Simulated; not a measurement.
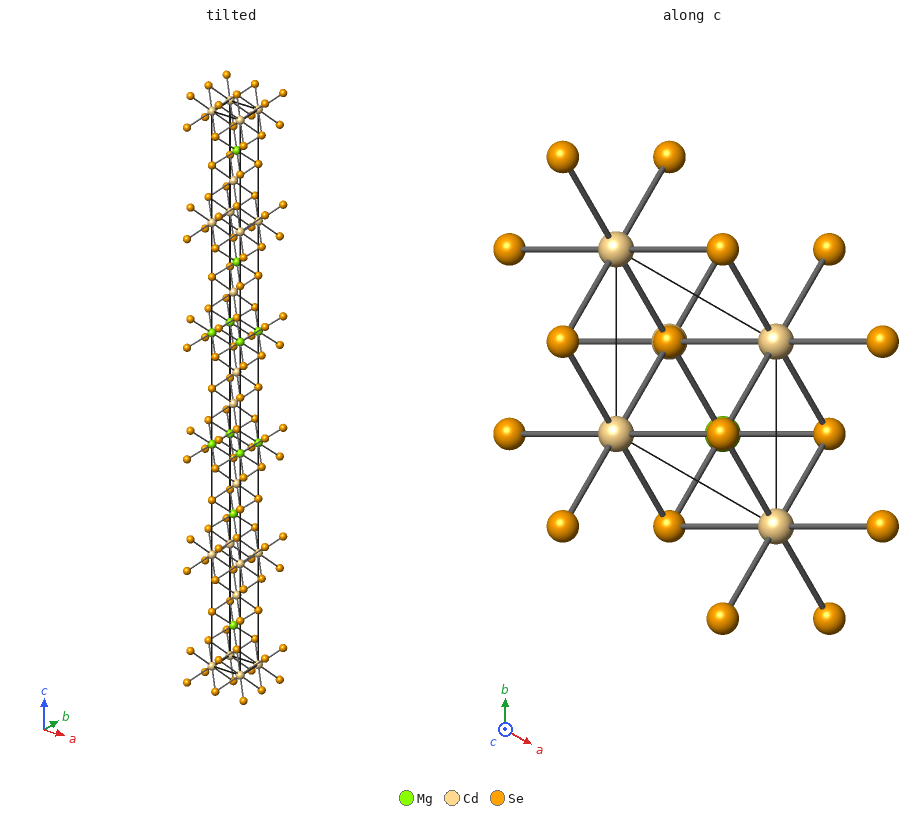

We look at a ball-and-stick model of the crystal slightly off an axis and along the c axis. One conventional unit cell is outlined, and atoms on its boundary appear in each equivalent place. Some neighbours outside the box are added.

Mg2Cd3Se5, space group R-3m (No. 166), a = 3.997 Å, b = 3.997 Å, c = 48.941 Å, α = 90.00°, β = 90.00°, γ = 120.00°. The cell started as a structure type filled with these elements by a generator (whether the compound takes this form wasn't checked). Earlier steps of the study, as a rule a relaxation of our own, may have changed the cell and positions, so they can lie some per cent off the listed ones. It was the input of a calculation with the program.

This one geometry was computed with an electronic-structure code (DFT, plane waves, PAW) at three levels of theory: r2SCAN, LDA and PBE.

Question: Which level gives the highest pressure at this volume, and what does that say about its equilibrium volume?

Answer: Highest: PBE (0.0 GPa), which points to the largest equilibrium volume. Lowest, with the smallest volume: LDA (-5.0 GPa). Levels within 0.5 GPa of each other can't be told apart.

Question: How does the band gap change with the level of theory?

Answer: LDA: a gap of 0.10 eV, indirect; PBE: a gap of 0.31 eV, indirect; r2SCAN: a gap of 0.82 eV, indirect.

Question: Collect the results in a table.

Answer:
| level | cutoff (eV) | k-mesh of the run's cell | gap (eV) | pressure (GPa) |
| --- | --- | --- | --- | --- |
| r2SCAN | 500 | 12×12×12 | 0.82 | -1.6 |
| LDA | 420 | 12×12×12 | 0.10 | -5.0 |
| PBE | 420 | 12×12×12 | 0.31 | 0.0 |

Gaps are taken on the k-mesh, the band path or extra points of each run.

Wall time of the runs with 10 atoms in the input: PBE single point, 7.4 min; LDA single point, 8.1 min; r2SCAN single point, 15 min. They ran on 4 threads of Intel Xeon at 2.5 GHz (Skylake/Cascade Lake). Launch command: `dft run input.yaml --threads 4 --pin off --max-ram 8192MiB --backend cpu --events-out ev --progress --plain --runs-dir out`. Each time covers all that its run computed. The hosts were shared, so the times are rough. The program was a development build.
